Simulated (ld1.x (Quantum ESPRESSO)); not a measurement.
**A PAW potential for manganese, from input to tests**

Do these settings give a usable potential? It is generated, then checked for transferability, scattering, ghosts and hardness.

Program: ld1.x (Quantum ESPRESSO) 7.5. Reference atom: PBEsol, scalar-relativistic, spherical and spin-unpolarised. All values are calculated.

**1. The atom and the settings**

Typed settings, in words:

- element: manganese (Mn, Z = 25)
- type: PAW
- frozen core: [Ne]
- valence charge: 15
- reference configuration: 3s2 3p6 3d5 4s2 4p0
- partial waves: 3s (bound): rcut 1.50, rcutus 1.60 bohr; 4s (bound): rcut 1.50, rcutus 1.60 bohr; 3p (bound): rcut 1.30, rcutus 1.55 bohr; 4p (bound, empty): rcut 1.30, rcutus 1.55 bohr; 3d (bound): rcut 1.35, rcutus 1.85 bohr; 3d channel at 0.05 Ry: rcut 1.35, rcutus 1.85 bohr
- local potential: all-electron potential smoothed inside 1.30 bohr (lloc = -2)
- core correction: not asked for
- augmentation charge: PSQ, radius 1.30 bohr

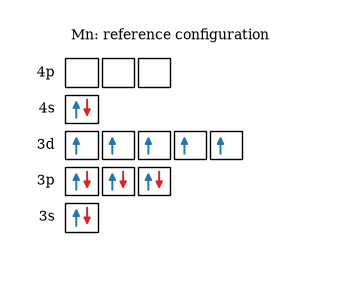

The outer shells as boxes. The arrows follow Hund's rule for the drawing; the calculation itself is spin-unpolarised.

An earlier all-electron run gives the scale for the radii.

All-electron outer shells of the reference configuration (PBEsol, scalar-relativistic, ld1.x):

```
shell  level (eV)  outermost node (bohr)  outermost maximum (bohr)
   2s     -743.11                   0.08                      0.23
   2p     -629.76                      –                      0.19
   3s      -85.64                   0.34                      0.74
   3p      -54.48                   0.31                      0.75
   3d       -6.79                      –                      0.76
   4s       -5.12                   1.05                      2.51
   4p       -1.35                   1.16                      3.38
```

**2. Generation**

Contents of Mn.in:

```
 &input
   title='Mn', zed=25., rel=1, dft='PBESOL', iswitch=3,
   config='[Ar] 3d5 4s2 4p0',
   nld=3, rlderiv=2.00, eminld=-8.0, emaxld=5.0, deld=0.04
 /
 &inputp
   pseudotype=3, lpaw=.true., tm=.true., lloc=-2, rcloc=1.30,
   nlcc=.false.,
   which_augfun='PSQ', rmatch_augfun=1.30,
   file_pseudopw='Mn.UPF', file_wfcaegen='ae.wfc', file_wfcncgen='nc.wfc', file_beta='beta', file_chi='chi', file_wfcusgen='us.wfc'
 /
6
3S  1  0   2.00   0.00  1.50  1.60  0.0
4S  2  0   2.00   0.00  1.50  1.60  0.0
3P  2  1   6.00   0.00  1.30  1.55  0.0
4P  3  1   0.00   0.00  1.30  1.55  0.0
3D  3  2   5.00   0.00  1.35  1.85  0.0
3D  3  2   0.00   0.05  1.35  1.85  0.0
 &test
   configts(1)='3s2 3p6 3d5 4s2 4p0'
 /
```

On the command line:

```
ld1.x < Mn.in > Mn.out
```

What the program wrote to Mn.out (without the banner and most projector matrices):

```text
     Program LD1 v.7.5
     --------------------------- All-electron run ----------------------------

     Mn
     scalar relativistic calculation

     atomic number is 25.00
     dft =PBESOL   lsd =0 sic =0 latt =0  beta=0.20 tr2=1.0E-14
     Exchange-correlation= PBESOL
                           (   1   4  10   8   0   0   0)
     mesh =1187 r(mesh) = 100.09544 a.u. xmin = -7.00 dx = 0.01250
     1 Ry =  13.60569312 eV, c = 137.03599908

     n l     nl                  e(Ry)          e(Ha)          e(eV)
     1 0     1S 1( 2.00)      -472.0547      -236.0274     -6422.6318
     2 0     2S 1( 2.00)       -54.6174       -27.3087      -743.1073
     2 1     2P 1( 6.00)       -46.2864       -23.1432      -629.7589
     3 0     3S 1( 2.00)        -6.2947        -3.1474       -85.6441
     3 1     3P 1( 6.00)        -4.0044        -2.0022       -54.4824
     3 2     3D 1( 5.00)        -0.4993        -0.2497        -6.7940
     4 0     4S 1( 2.00)        -0.3766        -0.1883        -5.1246
     4 1     4P 1( 0.00)        -0.0990        -0.0495        -1.3473

     final scf error:  8.7E-15 reached in  28 iterations

     Etot =   -2314.330920 Ry,   -1157.165460 Ha,  -31488.076280 eV

     Ekin =    2339.588539 Ry,    1169.794269 Ha,   31831.723693 eV
     Encl =   -5527.166570 Ry,   -2763.583285 Ha,  -75200.932189 eV
     Eh   =     974.781424 Ry,     487.390712 Ha,   13262.576924 eV
     Exc  =    -101.534313 Ry,     -50.767157 Ha,   -1381.444708 eV

     normalization and overlap integrals

     s(1S/1S) =  1.000000  <r> =   0.0609  <r2> =    0.0050  r(max) =   0.0400
     s(2S/2S) =  1.000000  <r> =   0.2797  <r2> =    0.0924  r(max) =   0.2331
     s(2P/2P) =  1.000000  <r> =   0.2473  <r2> =    0.0752  r(max) =   0.1885
     s(3S/3S) =  1.000000  <r> =   0.8522  <r2> =    0.8387  r(max) =   0.7361
     s(3P/3P) =  1.000000  <r> =   0.9048  <r2> =    0.9664  r(max) =   0.7547
     s(3D/3D) =  1.000000  <r> =   1.2237  <r2> =    2.0297  r(max) =   0.7642
     s(4S/4S) =  1.000000  <r> =   3.0808  <r2> =   11.0264  r(max) =   2.5058
     s(4P/4P) =  1.000000  <r> =   4.4782  <r2> =   24.1204  r(max) =   3.3825

     ------------------------ End of All-electron run ------------------------

     --------------------- Generating PAW atomic setup --------------------

      Generating local potential from pseudized AE potential:
      Matching radius rcloc =   1.3000
      Enforcing V''(0)=0 (lloc=-2)

      Local pseudo, rcloc= 1.292 Estimated cut-off energy=    18.91 Ry

      Computing core charge for PAW:

       r > 0.42 : true rho core
       r < 0.42 : rho core = a sin(br)/r    a=  40.00  b=   6.30

      Integrated core pseudo-charge :   3.57
      Wfc-us  3S rcutus= 1.618  Estimated cut-off energy=    21.35 Ry
      Wfc-us  4S rcutus= 1.618  Estimated cut-off energy=    44.10 Ry
      Wfc-us  3P rcutus= 1.539  Estimated cut-off energy=    35.75 Ry
      Wfc-us  4P rcutus= 1.539  Estimated cut-off energy=    67.19 Ry
      Wfc-us  3D rcutus= 1.833  Estimated cut-off energy=    34.70 Ry
      Wfc-us  3D rcutus= 1.833  Estimated cut-off energy=    44.77 Ry

     Required augmentation: PSQ   radius:    1.300000

     Q pseudized with Bessel functions
     Expected ecutrho=     235.5079 due to l1=  2   l2=  2

     Estimated PAW energy = -283.543090 Ryd

     The PAW screened D coefficients
    -1.24525     1.31538     0.00000     0.00000     0.00000     0.00000
     1.31538     0.34890     0.00000     0.00000     0.00000     0.00000
     0.00000     0.00000    -3.17327    -0.39084     0.00000     0.00000
     0.00000     0.00000    -0.39084    -0.39987     0.00000     0.00000
     0.00000     0.00000     0.00000     0.00000    -1.09511    -0.58048
     0.00000     0.00000     0.00000     0.00000    -0.58048    -0.30773

     The PAW descreened D coefficients (US)
    -0.48492    -1.03170     0.00000     0.00000     0.00000     0.00000
    -1.03170    -1.88777     0.00000     0.00000     0.00000     0.00000
     0.00000     0.00000     0.11010    -0.78023     0.00000     0.00000
     0.00000     0.00000    -0.78023    -0.97608     0.00000     0.00000
     0.00000     0.00000     0.00000     0.00000     3.12779     2.00338
     0.00000     0.00000     0.00000     0.00000     2.00338     1.27770

     ------------------- End of pseudopotential generation -------------------

     [... the all-electron block is printed once more ...]


     Computing logarithmic derivative in   1.98853
     Computing logarithmic derivative in   1.98853
     Computing the partial wave expansion
     R is outside the sphere for l=    0 j= 0.00
     R is outside the sphere for l=    0 j= 0.00
     R is outside the sphere for l=    1 j= 0.00
     R is outside the sphere for l=    1 j= 0.00
     R is outside the sphere for l=    2 j= 0.00
     R is outside the sphere for l=    2 j= 0.00

     ---------------------- Testing the pseudopotential ----------------------

     Mn
     scalar relativistic calculation

     atomic number is 25.00   valence charge is 15.00
     dft = SLA  PW   PSX  PSC   lsd =0 sic =0 latt =0  beta=0.20 tr2=1.0E-14
     mesh =1187 r(mesh) = 100.09544 xmin = -7.00 dx = 0.01250

     n l     nl             e AE (Ry)        e PS (Ry)    De AE-PS (Ry)
     1 0     3S   1( 2.00)       -6.29472       -6.29469       -0.00003
     2 1     3P   1( 6.00)       -4.00438       -4.00435       -0.00003
     3 2     3D   1( 5.00)       -0.49935       -0.49932       -0.00002
     2 0     4S   1( 2.00)       -0.37665       -0.37664       -0.00000
     3 1     4P   1( 0.00)       -0.09902       -0.09902       -0.00000

     eps = 8.9E-15  iter =  7

     Etot =   -2314.330920 Ry,   -1157.165460 Ha,  -31488.076280 eV
     Etotps =  -283.543084 Ry,    -141.771542 Ha,   -3857.800185 eV

     Ekin =     237.831121 Ry,     118.915560 Ha,    3235.857241 eV
     Encl =    -594.924612 Ry,    -297.462306 Ha,   -8094.361697 eV
     Ehrt =     175.084808 Ry,      87.542404 Ha,    2382.150168 eV
     Ecxc =    -101.534401 Ry,     -50.767200 Ha,   -1381.445897 eV

     ---------------------- End of pseudopotential test ----------------------
```

It took 3 s on 1 thread of AMD EPYC 7R43, shared host. (Generation and the later configuration tests together.)

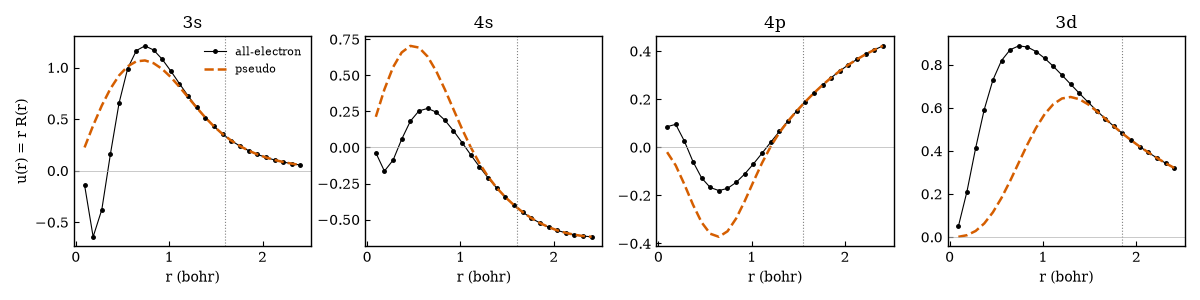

Bound waves of the atom and their pseudo partners (3s, 4s, 4p, 3d), with the matching radii dotted. The curves join 26 sampled radii, too few to resolve the innermost nodes.

**3. Transferability test**

Contents of Mn.test.in:

```
 &input
   title='Mn', zed=25., rel=1, dft='PBESOL', iswitch=2,
   config='[Ar] 3d5 4s2 4p0'
 /
 &test
   file_pseudo='Mn.UPF', nconf=8,
   configts(1)='3s2 3p6 3d5 4s2 4p0',
   configts(2)='3s2 3p6 3d5 4s1 4p0',
   configts(3)='3s2 3p6 3d5 4s0 4p0',
   configts(4)='3s2 3p6 3d4 4s0 4p0',
   configts(5)='3s2 3p6 3d3 4s0 4p0',
   configts(6)='3s2 3p6 3d6 4s1 4p0',
   configts(7)='3s2 3p6 3d4 4s2 4p0',
   configts(8)='3s2 3p6 3d5 4s0 4p2'
 /
```

On the command line:

```
ld1.x < Mn.test.in > Mn.test.out
```

Mn.test.out, the pseudopotential blocks:

```text
     ---------------------- Testing the pseudopotential ----------------------

     Mn
     scalar relativistic calculation

     atomic number is 25.00   valence charge is 15.00
     dft =SLA  PW   PSX  PSC   lsd =0 sic =0 latt =0  beta=0.20 tr2=1.0E-14
     mesh =1187 r(mesh) = 100.09544 xmin = -7.00 dx = 0.01250

     n l     nl             e AE (Ry)        e PS (Ry)    De AE-PS (Ry)
     1 0     3S   1( 2.00)       -6.29472       -6.29469       -0.00003
     2 1     3P   1( 6.00)       -4.00438       -4.00435       -0.00003
     3 2     3D   1( 5.00)       -0.49935       -0.49932       -0.00002
     2 0     4S   1( 2.00)       -0.37665       -0.37664       -0.00000
     3 1     4P   1( 0.00)       -0.09902       -0.09902       -0.00000

     eps = 8.0E-15  iter =  9

     Etot =   -2314.330920 Ry,   -1157.165460 Ha,  -31488.076280 eV
     Etotps =  -283.543084 Ry,    -141.771542 Ha,   -3857.800182 eV

     Ekin =     237.831121 Ry,     118.915561 Ha,    3235.857248 eV
     Encl =    -594.924612 Ry,    -297.462306 Ha,   -8094.361700 eV
     Ehrt =     175.084808 Ry,      87.542404 Ha,    2382.150167 eV
     Ecxc =    -101.534401 Ry,     -50.767200 Ha,   -1381.445897 eV

     ---------------------- End of pseudopotential test ----------------------

     ---------------------- Testing the pseudopotential ----------------------

     Mn
     [...]
     n l     nl             e AE (Ry)        e PS (Ry)    De AE-PS (Ry)
     1 0     3S   1( 2.00)       -6.89962       -6.89935       -0.00027
     2 1     3P   1( 6.00)       -4.61021       -4.60998       -0.00023
     3 2     3D   1( 5.00)       -1.09763       -1.09744       -0.00019
     2 0     4S   1( 1.00)       -0.87298       -0.87300        0.00003
     3 1     4P   1( 0.00)       -0.52585       -0.52585       -0.00001

     eps = 8.5E-15  iter = 15

     Etot =   -2313.711153 Ry,   -1156.855577 Ha,  -31479.643927 eV
     Etotps =  -282.923252 Ry,    -141.461626 Ha,   -3849.366939 eV
     dEtot_ae =       0.619766 Ry
     dEtot_ps =       0.619832 Ry,   Delta E=      -0.000065 Ry

     [...]
     ---------------------- End of pseudopotential test ----------------------

     ---------------------- Testing the pseudopotential ----------------------

     Mn
     [...]
     n l     nl             e AE (Ry)        e PS (Ry)    De AE-PS (Ry)
     1 0     3S   1( 2.00)       -7.60106       -7.60061       -0.00046
     2 1     3P   1( 6.00)       -5.31193       -5.31154       -0.00038
     3 2     3D   1( 5.00)       -1.78459       -1.78424       -0.00035
     2 0     4S   1( 0.00)       -1.41309       -1.41327        0.00018
     3 1     4P   1( 0.00)       -1.00490       -1.00496        0.00006

     eps = 8.9E-15  iter = 14

     Etot =   -2312.571083 Ry,   -1156.285541 Ha,  -31464.132478 eV
     Etotps =  -281.783003 Ry,    -140.891501 Ha,   -3833.853066 eV
     dEtot_ae =       1.759837 Ry
     dEtot_ps =       1.760081 Ry,   Delta E=      -0.000244 Ry

     [...]
     ---------------------- End of pseudopotential test ----------------------

     ---------------------- Testing the pseudopotential ----------------------

     Mn
     [...]
     n l     nl             e AE (Ry)        e PS (Ry)    De AE-PS (Ry)
     1 0     3S   1( 2.00)       -8.93365       -8.93493        0.00128
     2 1     3P   1( 6.00)       -6.62501       -6.62615        0.00114
     3 2     3D   1( 4.00)       -3.02539       -3.02628        0.00089
     2 0     4S   1( 0.00)       -2.19616       -2.19672        0.00056
     3 1     4P   1( 0.00)       -1.70098       -1.70129        0.00031

     eps = 6.2E-15  iter = 16

     Etot =   -2310.183860 Ry,   -1155.091930 Ha,  -31431.652658 eV
     Etotps =  -279.395647 Ry,    -139.697823 Ha,   -3801.371431 eV
     dEtot_ae =       4.147060 Ry
     dEtot_ps =       4.147437 Ry,   Delta E=      -0.000377 Ry

     [...]
     ---------------------- End of pseudopotential test ----------------------
```

4 tests gave no usable energy difference (3s2 3p6 3d3 4s0 4p0; 3s2 3p6 3d6 4s1 4p0; 3s2 3p6 3d4 4s2 4p0; 3s2 3p6 3d5 4s0 4p2); the test run stopped with "negative rho".

Energies count from the reference configuration 3s2 3p6 3d5 4s2 4p0; the error is all-electron less pseudo.

```tsv
valence configuration	charge	ΔE all-electron (eV)	error AE − PS (meV)
3s2 3p6 3d5 4s1 4p0	+1	8.432	-0.9
3s2 3p6 3d5 4s0 4p0	+2	23.944	-3.3
3s2 3p6 3d4 4s0 4p0	+3	56.424	-5.1
```

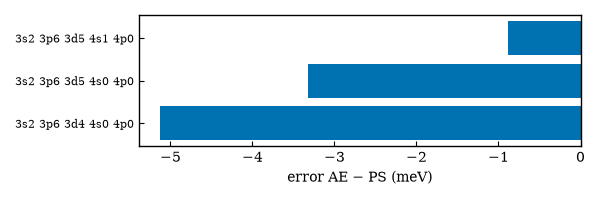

Error of the potential in each test configuration.

**4. Does it scatter like the atom?**

Taken from the files of the generation run. The phase is arctan(r·u′/u) with u = r·R, unwrapped, with energies in Ry. A pole is an energy at which the radial function vanishes at the test radius. The pseudo phase is shifted by a multiple of π to meet the all-electron one at the reference energy. Levels narrower than the energy grid can be missing from the poles. Left out: s, where the overlap operator is not positive , so their phases aren't trusted. The last column is the largest difference on the grid between −1 and +1 Ry.

| channel | radius (bohr) | reference (Ry) | poles AE | poles PS | window around the reference with phases within 0.05 rad (Ry) | largest difference near zero (rad) |
| --- | --- | --- | --- | --- | --- | --- |
| p | 1.99 | -0.10 | -3.83 | -3.83 | the whole range | 0.001 |
| d | 1.99 | -0.50 | -0.00 | -0.00 | below 3.2 | 0.000 |

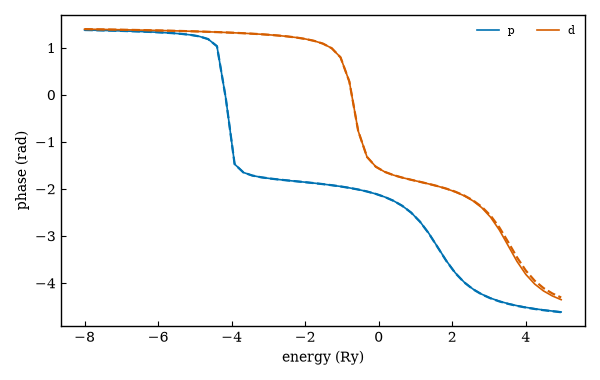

Phases by channel: all-electron solid, pseudo dashed.

**5. Cutoff and ghost test in a Bessel basis**

This step uses the generator's waves and projectors in a separate script. Basis: spherical Bessel functions vanishing at 20 bohr, q² up to the cutoff; potential fixed at the reference.

No cutoffs are read. The overlap operator is not positive in s (lowest eigenvalue -0.078), so the test is not defined there. The ghost test is not conclusive.

**6. Outcome**

| quantity | value |
| --- | --- |
| cutoffs | not determined |
| bound ghosts | not determined |
| largest test error (AE − PS) | -5.1 meV, for 3s2 3p6 3d4 4s0 4p0 (4 tests unsolved) |
| largest phase difference near zero energy, channels read | 0.001 rad |
| lowest eigenvalue of the overlap (Bessel basis) | -0.078 (s) |
| density cutoff estimated by the generator | 236 Ry |

In words: The overlap operator is not positive definite in s, so a plane-wave run would break down once the basis is large enough. By total energies transferability is good where solved: the largest error is 5.1 meV on 56.4 eV, for 3s2 3p6 3d4 4s0 4p0. The test run broke off, so later configurations gave nothing; the verdict rests on few tests. No cutoffs are read. Ghosts could not be judged. Near zero energy the phases of the channels with partial waves that could be evaluated agree within 0.001 rad. All of this concerns the isolated atom, not yet a solid.
